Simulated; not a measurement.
```cif
data_structure
_symmetry_space_group_name_H-M 'P 1'
_symmetry_Int_Tables_number 1
_cell_length_a 3.9263
_cell_length_b 3.9263
_cell_length_c 17.3088
_cell_angle_alpha 90.000
_cell_angle_beta 90.000
_cell_angle_gamma 120.000
_cell_volume 231.08
loop_
_atom_site_label
_atom_site_type_symbol
_atom_site_fract_x
_atom_site_fract_y
_atom_site_fract_z
_atom_site_occupancy
Al1 Al 0.33333 0.66667 0.23160 1
P1 P 0.66667 0.33333 0.23110 1
Si1 Si 0.33333 0.00000 0.42226 1
```

A point of a scan over the structure, not its minimum; not relaxed (largest force 0.7 eV/Å); PAW files of the earlier set (soft_1); spin-polarised.

Level of theory: DFT PBE+D3(BJ), scalar-relativistic, plane waves, PAW.

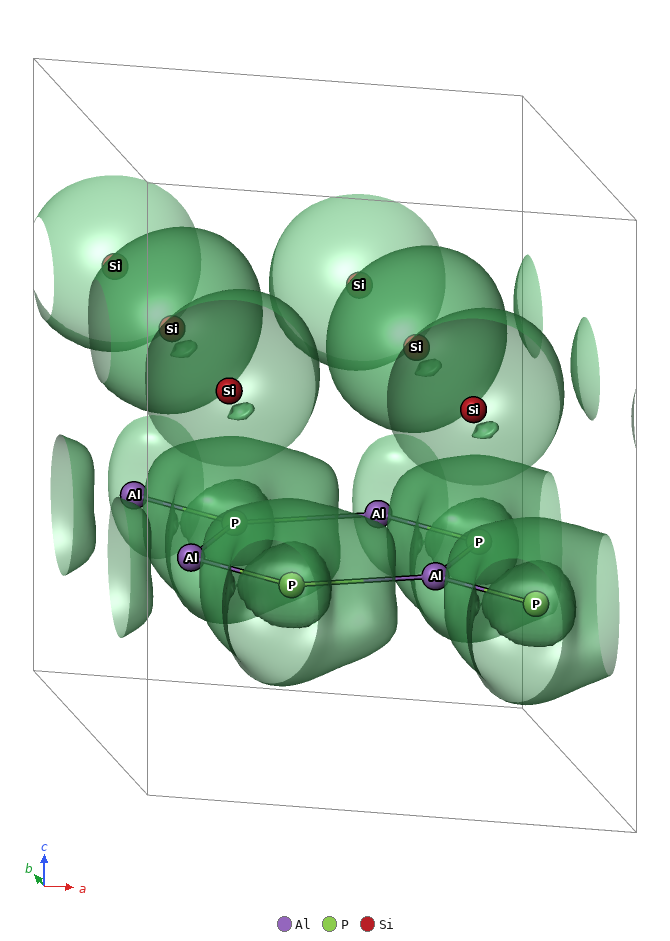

AlSiP (slab). Isosurface of the electron localisation function at 0.7 (green), seen slightly off an axis. Only the valence region is drawn (cores and ρ < 0.01 e/Å³ removed). Sticks mark near contacts.

In a PAW calculation such maps are meaningful between the atoms, not at the nuclei.

Identify the bonds, lone pairs and shells in this picture.

The surface consists of one region on P in which the atom's valence shell and bonds are merged and one region wrapped around Si (its valence shell), counted in one cell of 3 atoms. Counts are for one cell; the picture repeats the cell along the surface. Profiles from the grid: Al–P (2.27 Å): the ELF peaks at about 0.95 between the atoms. Al–Si (3.55 Å): the ELF peaks at about 0.85 in the valence shell of Si, 0.9 Å from its nucleus, and drops to about 0.30 between the two atoms.

Does the calculation make it a metal, or give it a gap?

It is gapless in this calculation (a metal or semimetal).

Time and hardware: the PBE+D3(BJ) single point behind this (3 atoms in its input) needed 75 s of wall time on one thread of Arm Neoverse V1, with a peak memory of 0.51 GiB. Command: `dft run input.yaml --threads 1 --pin off --max-ram 3072MiB --backend cpu --events-out ev --progress --plain --runs-dir out`. The host was shared, and the program was a development build.
